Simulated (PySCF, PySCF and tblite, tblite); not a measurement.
# CH₇AsBP: a path driven as pyramidal inversion, and NMR exchange

How fast is pyramidal inversion in CH₇AsBP (`CB(P)[AsH2]`), and when do the exchanging lines merge?

Programs: PySCF 2.14.0 with density-fitted response routines of our own, and tblite 0.8.0. All values are computed, except where a source is named. Atoms count from 0 throughout.

## (1) The molecule as given

11 atoms, charge 0, multiplicity 1; geometry from: force field or distance geometry start.

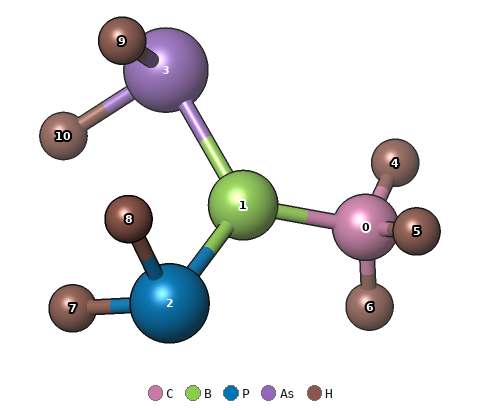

The starting geometry (carbon pink, boron green, phosphorus blue, arsenic purple, hydrogen brown), atoms numbered.

## (2) GFN2-xTB relaxation, start minimum

The job: settings as JSON, then the geometry in Å.

```
{"job": {"xc": "GFN2-xTB", "basis": "xTB", "kind": "relax"}, "charge": 0, "multiplicity": 1}
C      0.175400    -1.696100    -0.543500
B      0.005600    -0.185200    -0.070300
P     -1.706400     0.450600     0.521900
As     1.629200     1.063300    -0.062600
H      1.217100    -1.891500    -0.829800
H     -0.120700    -2.378100     0.281100
H     -0.496100    -1.869800    -1.417100
H     -1.641000     1.669900    -0.276100
H     -1.191200     1.065000     1.729000
H      1.305800     1.570300     1.391200
H      0.827500     2.204300    -0.749900
```

Run with:

```
$ OMP_NUM_THREADS=1 python ens_run.py task.json out
```

One launch serves the whole session.

Output:

```text
step      E/eV     max force
  0    -320.18159    1.004
  1    -320.24990    0.758
  2    -320.32124    0.662
  3    -320.33454    0.525
  4    -320.36193    0.207
  5    -320.36480    0.204
  6    -320.37227    0.117
  7    -320.37366    0.123
  8    -320.37527    0.079
  9    -320.37616    0.085
 10    -320.37730    0.111
 11    -320.37870    0.162
 12    -320.38069    0.165
 13    -320.38234    0.098
 14    -320.38325    0.056
 15    -320.38375    0.052
 16    -320.38423    0.070
 17    -320.38477    0.066
 18    -320.38518    0.047
 19    -320.38540    0.044
 20    -320.38554    0.046
 21    -320.38566    0.040
 22    -320.38575    0.027
 23    -320.38581    0.025
 24    -320.38587    0.024
 25    -320.38594    0.027
 26    -320.38600    0.020
 27    -320.38603    0.010
 28    -320.38604    0.010
 29    -320.38606    0.011
 30    -320.38608    0.013
 31    -320.38610    0.013
 32    -320.38612    0.012
 33    -320.38614    0.012
 34    -320.38615    0.012
 35    -320.38617    0.012
 36    -320.38618    0.008
 37    -320.38618    0.006
 38    -320.38619    0.004
 39    -320.38619    0.004
 40    -320.38619    0.007
 41    -320.38619    0.008
 42    -320.38620    0.008
 43    -320.38620    0.005
 44    -320.38620    0.004
 45    -320.38620    0.005
 46    -320.38621    0.006
 47    -320.38621    0.008
 48    -320.38622    0.010
 49    -320.38623    0.013
 50    -320.38625    0.021
 51    -320.38631    0.043
 52    -320.38645    0.138
 53    -320.38678    0.128
 54    -320.39018    0.241
 55    -320.38324    0.281
 56    -320.39085    0.225
 57    -320.38532    0.859
 58    -320.41453    0.222
 59    -320.45279    0.460
 60    -320.44655    1.164
 61    -320.47924    0.275
 62    -320.48409    0.323
 63    -320.48846    0.446
 64    -320.49068    0.431
 65    -320.49390    0.398
 66    -320.49451    0.397
 67    -320.49494    0.392
 68    -320.49530    0.395
 69    -320.49599    0.402
 70    -320.49676    0.415
 71    -320.49730    0.426
 72    -320.49749    0.429
 73    -320.49753    0.430
 74    -320.49753    0.430
 75    -320.49753    0.430
 76    -320.49753    0.430
 77    -320.49753    0.430
 78    -320.49753    0.430
 79    -320.49754    0.430
 80    -320.49755    0.430
 81    -320.49758    0.431
 82    -320.49766    0.429
 83    -320.49784    0.426
 84    -320.49820    0.418
 85    -320.49883    0.405
 86    -320.49971    0.386
 87    -320.50078    0.362
 88    -320.50205    0.340
 89    -320.50354    0.326
 90    -320.50512    0.313
 91    -320.50689    0.322
 92    -320.50903    0.334
 93    -320.51183    0.351
 94    -320.51510    0.361
 95    -320.51994    0.367
 96    -320.52666    0.311
 97    -320.53850    0.297
 98    -320.54206    0.256
 99    -320.54726    0.260
100    -320.55076    0.236
101    -320.55591    0.236
102    -320.56577    0.298
103    -320.57107    0.369
104    -320.58052    0.342
105    -320.58778    0.360
106    -320.59830    0.355
107    -320.60656    0.286
108    -320.62495    0.303
109    -320.62988    0.214
110    -320.63475    0.204
111    -320.64053    0.260
112    -320.64712    0.275
113    -320.65218    0.282
114    -320.65474    0.187
115    -320.65815    0.188
116    -320.66079    0.151
117    -320.66523    0.121
118    -320.66866    0.113
119    -320.67312    0.164
120    -320.67769    0.181
121    -320.67973    0.182
122    -320.68331    0.194
123    -320.68634    0.181
124    -320.68991    0.122
125    -320.69324    0.099
126    -320.69440    0.101
127    -320.69526    0.081
128    -320.69599    0.057
129    -320.69667    0.073
130    -320.69708    0.071
131    -320.69739    0.051
132    -320.69764    0.041
133    -320.69791    0.050
134    -320.69820    0.058
135    -320.69843    0.044
136    -320.69860    0.034
137    -320.69875    0.034
138    -320.69894    0.046
139    -320.69922    0.056
140    -320.69958    0.056
141    -320.70002    0.065
142    -320.70060    0.082
143    -320.70145    0.112
144    -320.70263    0.136
145    -320.70373    0.120
146    -320.70403    0.080
147    -320.70493    0.037
148    -320.70505    0.077
149    -320.70524    0.039
150    -320.70540    0.028
151    -320.70568    0.041
152    -320.70596    0.052
153    -320.70621    0.052
154    -320.70642    0.045
155    -320.70665    0.032
156    -320.70681    0.018
157    -320.70690    0.021
158    -320.70698    0.022
159    -320.70703    0.016
160    -320.70706    0.009
161    -320.70707    0.007
162    -320.70708    0.007
163    -320.70708    0.006
164    -320.70709    0.004
165    -320.70709    0.003
```

Gain 0.525 eV; displacement 1.05 Å root mean square.

## (3) Relaxed scan, inversion

The job: settings as JSON, then the geometry in Å.

```
{"job": {"xc": "GFN2-xTB", "basis": "xTB", "coordinate": [["t", [8, 1, 7, 2], 0.3333333333333333], ["t", [1, 7, 8, 2], 0.3333333333333333], ["t", [7, 8, 1, 2], 0.3333333333333333]], "kind": "drive"}, "charge": 0, "multiplicity": 1}
C      0.094252    -1.446414    -0.353110
B     -0.073006     0.113958    -0.199666
P     -1.794862     0.827621     0.045960
As     1.448173     1.336342    -0.708818
H      1.063515    -1.806237    -0.002339
H     -0.681291    -2.038764     0.132887
H      0.050649    -1.688931    -1.419335
H     -1.507780     1.823812     0.964532
H     -2.300950    -0.053170     0.984607
H      2.473676     0.615023     0.122349
H      1.233049     2.319430     0.406968
```

Output:

```text
point  coordinate     E/eV
  0    -38.100     -320.61485
  1    -25.800     -320.43946
  2    -13.000     -320.30999
  3      0.000     -320.26912
  4     13.100     -320.32198
  5     25.900     -320.45852
  6     38.000     -320.63312
  7     48.300     -320.72280
```

Hardware: 1 thread of Arm Neoverse N1, shared host.

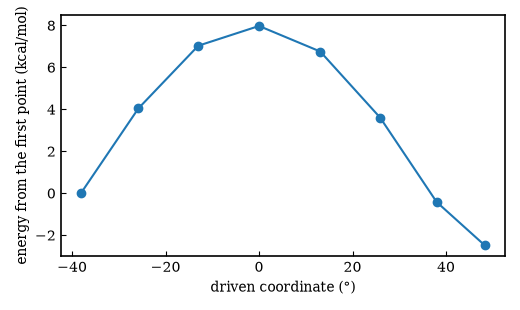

Energy along the scan.

## (4) Nudged elastic band, leg 1

Changed since step 3:

```diff
@@ -1,2 +1,2 @@
-{"job": {"xc": "GFN2-xTB", "basis": "xTB", "coordinate": [["t", [8, 1, 7, 2], 0.3333333333333333], ["t", [1, 7, 8, 2], 0.3333333333333333], ["t", [7, 8, 1, 2], 0.3333333333333333]], "kind": "drive"}, "charge": 0, "multiplicity": 1}
+{"job": {"xc": "GFN2-xTB", "basis": "xTB", "kind": "neb"}, "charge": 0, "multiplicity": 1}
 C      0.094252    -1.446414    -0.353110
```

Output:

```text
image   E - E0 / eV
  0       0.0000
  1       0.1858
  2       0.4382
  3       0.1013
  4      -0.0151
  5      -0.0206
  6      -0.0211
```

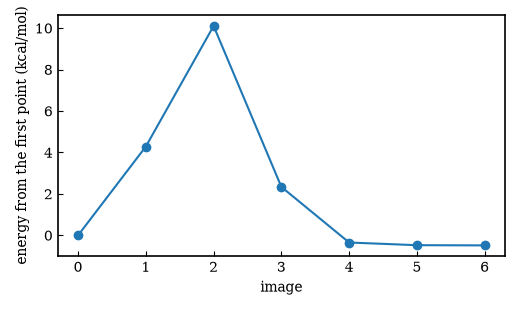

Energy along the band.

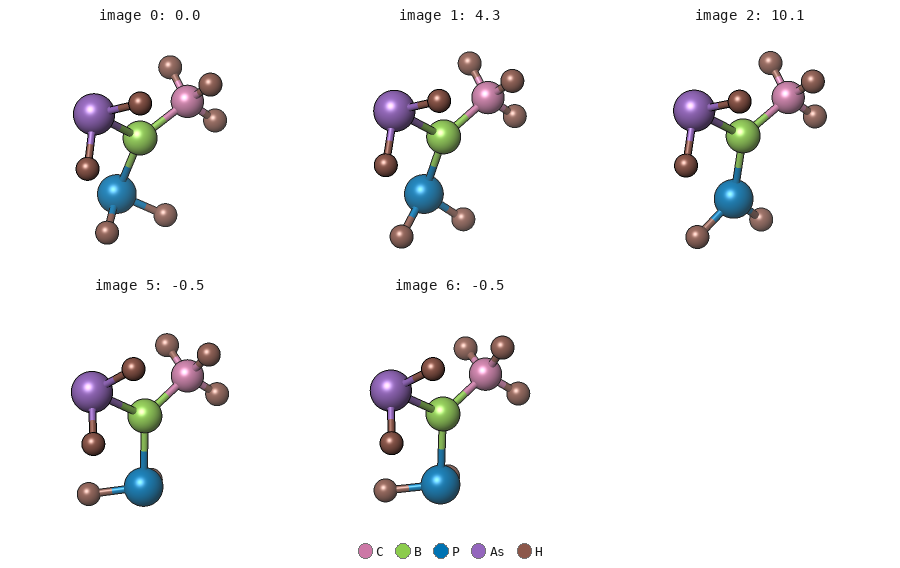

Images along the band, with energies in kcal/mol.

## (5) Saddle search, leg 1

The job: settings as JSON, then the geometry in Å.

```
{"job": {"xc": "GFN2-xTB", "basis": "xTB", "kind": "saddle"}, "charge": 0, "multiplicity": 1}
C      0.118117    -1.487879    -0.404905
B     -0.000264     0.078534    -0.155174
P     -1.498953     0.716877     0.546721
As     1.494844     1.326427    -0.750911
H      1.063900    -1.876758    -0.024218
H     -0.682292    -2.070868     0.054258
H      0.103763    -1.710155    -1.473875
H     -1.782240     2.018990     0.835672
H     -2.605733     0.012210     0.920345
H      2.528349     0.651632     0.112768
H      1.260509     2.340989     0.339320
```

Output:

```text
step      E/eV     max force
  0    -320.26893   0.0363
  1    -320.27102   0.1153
  2    -320.27032   0.0344
  3    -320.27139   0.0439
  4    -320.27186   0.0626
  5    -320.27138   0.1233
  6    -320.27214   0.0175
  7    -320.27218   0.0033
lowest wavenumbers (cm-1): -493.4 87.6 105.5 142.1 191.7 256.2
```

Point group C1; 1 imaginary mode, 493i cm⁻¹, carried by H7, H8, P2. Steps downhill from it reached both ends.

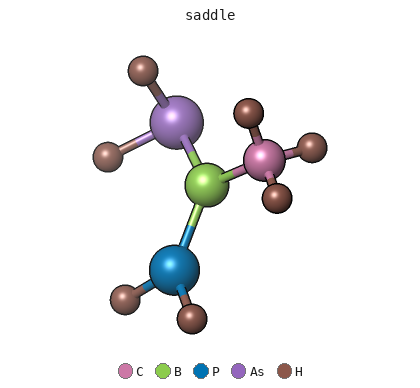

The saddle point.

## (6) DFT refinement, start: PBE0-D3(BJ)/def2-SVP

The job: settings as JSON, then the geometry in Å.

```
{"job": {"xc": "PBE0", "basis": "def2-SVP", "kind": "refine"}, "charge": 0, "multiplicity": 1}
C      0.094252    -1.446414    -0.353110
B     -0.073006     0.113958    -0.199666
P     -1.794862     0.827621     0.045960
As     1.448173     1.336342    -0.708818
H      1.063515    -1.806237    -0.002339
H     -0.681291    -2.038764     0.132887
H      0.050649    -1.688931    -1.419335
H     -1.507780     1.823812     0.964532
H     -2.300950    -0.053170     0.984607
H      2.473676     0.615023     0.122349
H      1.233049     2.319430     0.406968
```

Output:

```text
step      E/eV     max force
  0    -71932.70548   0.9803
  1    -71932.78331   0.2377
  2    -71932.78842   0.2830
  3    -71932.78466   0.2503
  4    -71932.79146   0.0824
  5    -71932.79126   0.1526
  6    -71932.79181   0.0894
  7    -71932.78983   0.1824
  8    -71932.79232   0.0195
  9    -71932.79245   0.0206
 10    -71932.79271   0.0497
 11    -71932.79306   0.1062
 12    -71932.79378   0.1001
 13    -71932.79512   0.0584
 14    -71932.79549   0.2290
 15    -71932.79901   0.1001
 16    -71932.79858   0.2801
 17    -71932.79278   0.4431
 18    -71932.80113   0.1515
 19    -71932.80194   0.1214
 20    -71932.80342   0.0516
 21    -71932.80141   0.3294
 22    -71932.80432   0.0311
 23    -71932.80507   0.0798
 24    -71932.80531   0.0594
```

It took 4.2 min on 1 thread of Arm Neoverse N1, shared host; peak memory 0.57 GiB.

**What went wrong.** The run ended before it met its thresholds. Numbers from the part that failed are no properties of the molecule.

## (7) Shieldings, start: BP86/pcSseg-1 in tetrahydrofuran

Changed since step 6:

```diff
@@ -1,2 +1,2 @@
-{"job": {"xc": "PBE0", "basis": "def2-SVP", "kind": "refine"}, "charge": 0, "multiplicity": 1}
+{"job": {"kind": "nmr", "xc": "BP86", "basis": "pcSseg-1", "solvent": "tetrahydrofuran", "pop": false}, "charge": 0, "multiplicity": 1}
 C      0.094252    -1.446414    -0.353110
```

Output:

```text
coarse grid: 41408 points
cycle   1  E = -2644.3762577749  dE = -6.973e-01  |g| = 9.301e-01  |ddm| = 3.049e+00
cycle   2  E = -2644.2944122510  dE =  8.185e-02  |g| = 9.573e-01  |ddm| = 1.202e+00
cycle   3  E = -2644.4340769094  dE = -1.397e-01  |g| = 2.455e-01  |ddm| = 1.022e+00
cycle   4  E = -2644.4513910847  dE = -1.731e-02  |g| = 6.790e-02  |ddm| = 3.503e-01
cycle   5  E = -2644.4526606987  dE = -1.270e-03  |g| = 2.103e-02  |ddm| = 9.456e-02
cycle   6  E = -2644.4528025617  dE = -1.419e-04  |g| = 3.146e-03  |ddm| = 2.879e-02
cycle   7  E = -2644.4528051748  dE = -2.613e-06  |g| = 8.765e-04  |ddm| = 3.680e-03
final grid: 85024 points
cycle   8  E = -2644.4528380204  dE =  1.422e-07  |g| = 1.308e-03  |ddm| = 3.624e-03
cycle   9  E = -2644.4528376241  dE =  3.963e-07  |g| = 2.017e-03  |ddm| = 4.023e-03
cycle  10  E = -2644.4528384142  dE = -7.901e-07  |g| = 1.527e-04  |ddm| = 2.285e-03
cycle  11  E = -2644.4528384216  dE = -7.466e-09  |g| = 4.636e-05  |ddm| = 2.438e-04
cycle  12  E = -2644.4528384224  dE = -7.490e-10  |g| = 4.083e-06  |ddm| = 5.969e-05
converged SCF energy = -2644.4528384224

GIAO shielding tensors (ppm)
atom      isotropic    diamagn.    paramagn.     s11        s22        s33       span
  0 C      158.887     251.363     -92.475    135.591    166.003    175.068     39.476
  1 B      -14.286     193.158    -207.445    -98.879    -64.924    120.944    219.824
  2 P      474.214     968.526    -494.311    390.377    424.057    608.209    217.833
  3 As    1710.951    2877.350   -1166.399   1560.385   1605.965   1966.503    406.117
  4 H       29.658      30.840      -1.182     25.331     30.044     33.599      8.268
  5 H       29.706      30.932      -1.226     25.805     29.306     34.008      8.203
  6 H       30.160      29.460       0.700     26.771     28.424     35.284      8.513
  7 H       28.348      30.446      -2.098     23.121     27.882     34.042     10.921
  8 H       28.484      30.625      -2.140     24.072     26.300     35.081     11.009
  9 H       28.553      29.788      -1.236     21.632     24.368     39.659     18.027
 10 H       28.438      29.765      -1.327     21.033     24.993     39.288     18.255
```

Wall time 13 s (1 thread of Arm Neoverse N1, shared host); peak memory 0.71 GiB.

In short: HOMO -5.98 eV, LUMO -2.30 eV; dipole 1.83 D.

## (8) Shieldings, saddle of leg 1: BP86/pcSseg-1 in tetrahydrofuran

The job: settings as JSON, then the geometry in Å.

```
{"job": {"kind": "nmr", "xc": "BP86", "basis": "pcSseg-1", "solvent": "tetrahydrofuran", "pop": false}, "charge": 0, "multiplicity": 1}
C      0.103466    -1.508663    -0.426637
B      0.013188     0.055563    -0.153756
P     -1.462700     0.710597     0.579664
As     1.510515     1.292807    -0.767903
H      0.988349    -1.940862     0.044860
H     -0.761274    -2.070334    -0.070400
H      0.201372    -1.708255    -1.496129
H     -1.710798     2.015560     0.888276
H     -2.571057     0.022134     0.978709
H      2.508785     0.737073     0.214654
H      1.180153     2.394380     0.208662
```

Output:

```text
coarse grid: 41408 points
cycle   1  E = -2644.3540625344  dE = -6.224e-01  |g| = 9.466e-01  |ddm| = 3.105e+00
cycle   2  E = -2644.2183712125  dE =  1.357e-01  |g| = 1.041e+00  |ddm| = 1.409e+00
cycle   3  E = -2644.4119175284  dE = -1.935e-01  |g| = 3.081e-01  |ddm| = 1.244e+00
cycle   4  E = -2644.4411793618  dE = -2.926e-02  |g| = 8.540e-02  |ddm| = 3.980e-01
cycle   5  E = -2644.4428822998  dE = -1.703e-03  |g| = 2.692e-02  |ddm| = 1.153e-01
cycle   6  E = -2644.4431106129  dE = -2.283e-04  |g| = 3.946e-03  |ddm| = 3.794e-02
cycle   7  E = -2644.4431142502  dE = -3.637e-06  |g| = 1.301e-03  |ddm| = 4.333e-03
final grid: 85024 points
cycle   8  E = -2644.4430738663  dE =  5.839e-07  |g| = 2.085e-03  |ddm| = 4.650e-03
cycle   9  E = -2644.4430722557  dE =  1.611e-06  |g| = 3.384e-03  |ddm| = 6.311e-03
cycle  10  E = -2644.4430749762  dE = -2.721e-06  |g| = 3.044e-04  |ddm| = 3.698e-03
cycle  11  E = -2644.4430750077  dE = -3.152e-08  |g| = 6.199e-05  |ddm| = 4.348e-04
cycle  12  E = -2644.4430750090  dE = -1.263e-09  |g| = 5.786e-06  |ddm| = 7.782e-05
cycle  13  E = -2644.4430750090  dE = -7.731e-12  |g| = 1.548e-06  |ddm| = 7.507e-06
converged SCF energy = -2644.4430750090

GIAO shielding tensors (ppm)
atom      isotropic    diamagn.    paramagn.     s11        s22        s33       span
  0 C      170.757     250.630     -79.873    150.107    179.495    182.669     32.562
  1 B       33.900     192.450    -158.550    -21.272     -4.291    127.262    148.534
  2 P      429.986     971.237    -541.251    308.234    397.698    584.027    275.793
  3 As    1792.247    2876.776   -1084.529   1650.796   1798.910   1927.035    276.239
  4 H       30.535      30.075       0.461     26.216     29.166     36.223     10.007
  5 H       30.282      30.671      -0.389     25.746     29.595     35.504      9.758
  6 H       30.518      29.481       1.037     26.341     28.769     36.445     10.104
  7 H       27.385      30.796      -3.411     22.125     24.960     35.072     12.947
  8 H       26.911      30.678      -3.767     22.224     23.011     35.498     13.274
  9 H       29.051      29.307      -0.255     22.164     24.058     40.932     18.768
 10 H       28.905      29.711      -0.807     21.421     25.654     39.638     18.217
```

It took 20 s on 1 thread of Arm Neoverse N1, shared host; peak memory 0.67 GiB.

This run: HOMO -5.70 eV, LUMO -1.55 eV; dipole 2.22 D.

Orbitals, density, ELF and potential are computed afterwards from the orbital file.

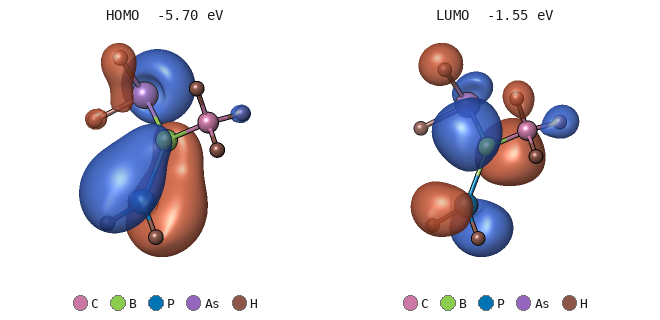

BP86/pcSseg-1 orbitals near the gap, drawn at the value that encloses 70 % of each; the two colours are the two signs.

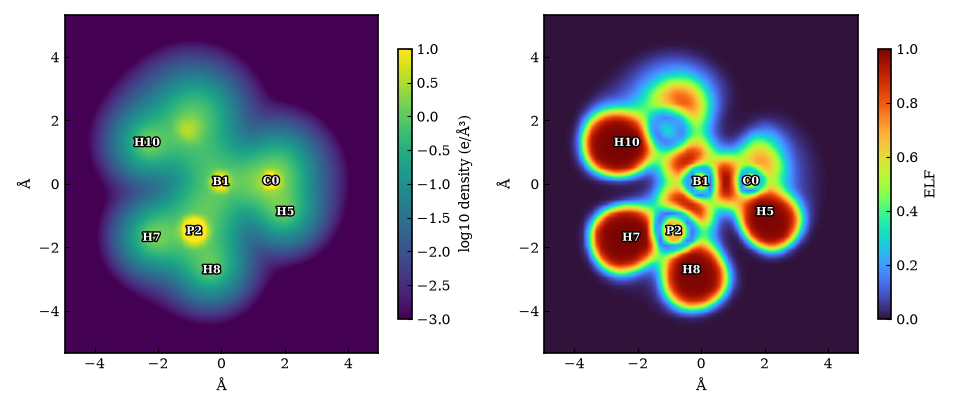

Density (left) and ELF (right) in a plane through or near 7 of the atoms.

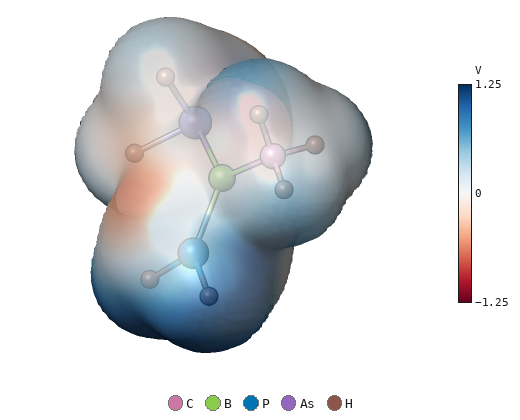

Electrostatic potential on the surface of density 0.002 e/bohr³; red is low, blue high. It runs from -0.89 V near As3 to 1.25 V near H8.

## (9) Shieldings, end: BP86/pcSseg-1 in tetrahydrofuran

The job: settings as JSON, then the geometry in Å.

```
{"job": {"kind": "nmr", "xc": "BP86", "basis": "pcSseg-1", "solvent": "tetrahydrofuran", "pop": false}, "charge": 0, "multiplicity": 1}
C      0.091998    -1.437859    -0.350311
B     -0.022308     0.096299    -0.008486
P     -1.435298     0.701228     1.070667
As     1.315721     1.428114    -0.710975
H      1.122666    -1.799670    -0.353144
H     -0.491756    -2.085367     0.304636
H     -0.285707    -1.597299    -1.364501
H     -1.762002     1.852986     0.368486
H     -2.481069    -0.053946     0.568100
H      2.515993     0.677401    -0.203034
H      1.295769     2.273223     0.529912
```

Output:

```text
coarse grid: 41408 points
cycle   1  E = -2644.3768277520  dE = -6.953e-01  |g| = 9.306e-01  |ddm| = 3.041e+00
cycle   2  E = -2644.2950441543  dE =  8.178e-02  |g| = 9.581e-01  |ddm| = 1.210e+00
cycle   3  E = -2644.4353022119  dE = -1.403e-01  |g| = 2.432e-01  |ddm| = 1.023e+00
cycle   4  E = -2644.4522993801  dE = -1.700e-02  |g| = 6.713e-02  |ddm| = 3.453e-01
cycle   5  E = -2644.4535376650  dE = -1.238e-03  |g| = 2.059e-02  |ddm| = 9.171e-02
cycle   6  E = -2644.4536732061  dE = -1.355e-04  |g| = 3.119e-03  |ddm| = 2.850e-02
cycle   7  E = -2644.4536757253  dE = -2.519e-06  |g| = 7.975e-04  |ddm| = 3.705e-03
final grid: 85024 points
cycle   8  E = -2644.4536051799  dE =  9.609e-08  |g| = 1.222e-03  |ddm| = 3.632e-03
cycle   9  E = -2644.4536048130  dE =  3.669e-07  |g| = 1.902e-03  |ddm| = 3.861e-03
cycle  10  E = -2644.4536055169  dE = -7.039e-07  |g| = 1.335e-04  |ddm| = 2.157e-03
cycle  11  E = -2644.4536055224  dE = -5.506e-09  |g| = 4.728e-05  |ddm| = 2.265e-04
cycle  12  E = -2644.4536055232  dE = -7.981e-10  |g| = 3.359e-06  |ddm| = 6.038e-05
converged SCF energy = -2644.4536055232

GIAO shielding tensors (ppm)
atom      isotropic    diamagn.    paramagn.     s11        s22        s33       span
  0 C      159.863     251.159     -91.295    133.451    168.733    177.407     43.956
  1 B      -15.027     193.535    -208.562    -99.830    -67.867    122.616    222.447
  2 P      485.543     968.700    -483.157    393.839    462.045    600.745    206.907
  3 As    1735.587    2877.476   -1141.889   1571.537   1678.684   1956.539    385.002
  4 H       29.737      30.583      -0.846     25.302     29.792     34.117      8.816
  5 H       29.653      30.658      -1.005     25.802     29.345     33.811      8.009
  6 H       30.225      29.755       0.470     26.655     28.530     35.490      8.835
  7 H       28.383      30.308      -1.925     23.275     28.202     33.672     10.397
  8 H       28.644      30.501      -1.858     24.092     26.003     35.836     11.744
  9 H       28.673      29.600      -0.927     21.576     23.949     40.494     18.918
 10 H       28.473      29.607      -1.135     20.938     25.465     39.014     18.076
```

Wall time 13 s (1 thread of Arm Neoverse N1, shared host); peak memory 0.67 GiB.

This run: HOMO -6.25 eV, LUMO -2.25 eV; dipole 1.31 D.

(Part 1 of 2 ends here.)
